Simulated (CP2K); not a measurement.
# 3-acetylthiophene: bond lengths and angles

3-acetylthiophene (C₆H₆OS), its geometry optimised with PBE in CP2K. Hydrogen atoms carry no label.

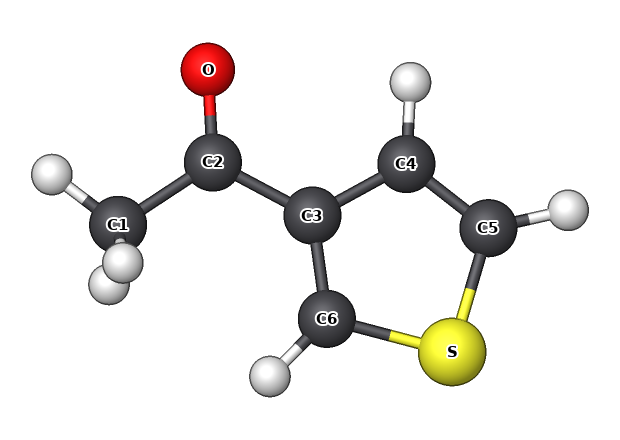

All atoms other than hydrogen lie in one plane, to within 0.01 Å. Among the bonds without hydrogen the shortest is a C–O bond with 1.233 Å, the longest a C–S bond with 1.727 Å.

```
 bond  length (Å)
C1–C2       1.516
 C2–O       1.233
C2–C3       1.484
C3–C4       1.431
C3–C6       1.387
C4–C5       1.370
 C5–S       1.727
 S–C6       1.708
```

```
   angle  degrees
 C1–C2–O    121.0
C1–C2–C3    118.4
 O–C2–C3    120.6
C2–C3–C4    122.9
C2–C3–C6    125.3
C4–C3–C6    111.8
C3–C4–C5    112.7
 C4–C5–S    111.5
 C5–S–C6     92.2
 C3–C6–S    111.9
```

Run time: 3.8 min on 2 threads of Arm Neoverse V2, shared host (CP2K, relaxation, PBE, C6H6OS, 14 atoms, basis TZV2P-MOLOPT).
